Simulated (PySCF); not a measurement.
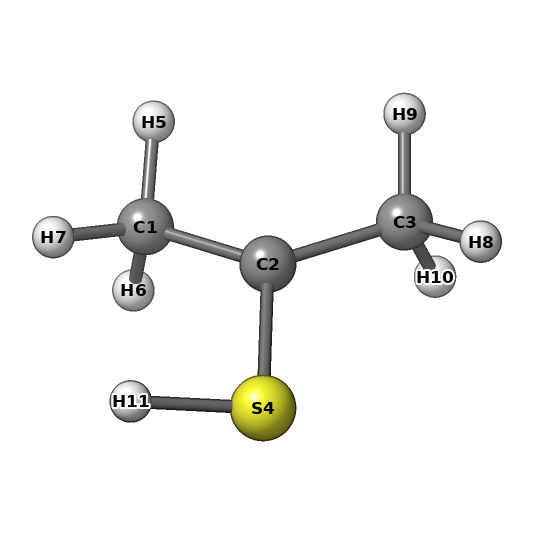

State: neutral, doublet. Computed geometry: GFN2-xTB optimisation. No frequency run is at hand to confirm it as a minimum. Level of theory: UKS B3LYP, pcH-1 on C H S, non-relativistic (PySCF 2.14.0). Fermi-contact and spin-dipolar terms alone, no spin-orbit part.

### Which nucleus has the largest dipolar (anisotropic) hyperfine coupling?

13C at C2: principal values −74.6, −73.8, 148.4 MHz.

List the isotropic and dipolar parts for the nuclei with the largest dipolar parts, one of each equivalent set.

| atom | isotope | a_iso (MHz) | dipolar part (MHz) |
| --- | --- | --- | --- |
| C2 | 13C | 151.8 | −74.6, −73.8, 148.4 |
| S4 | 33S | 2.0 | −18.5, −13.8, 32.3 |
| H5 | 1H | 20.2 | −5.2, −4.1, 9.3 |
| H9 | 1H | 41.6 | −4.9, −4.2, 9.1 |
| H7 | 1H | 30.2 | −4.8, −4.1, 8.9 |
| H8 | 1H | 18.1 | −4.6, −3.9, 8.5 |
| H10 | 1H | 117.5 | −4.1, −3.0, 7.1 |
| H6 | 1H | 116.2 | −4.1, −3.0, 7.1 |

Timing: the PySCF run behind this (11 atoms in its input) took 21 s of wall time on one thread of Arm Neoverse V2, with a peak memory of 0.69 GiB. The host was shared with other jobs.
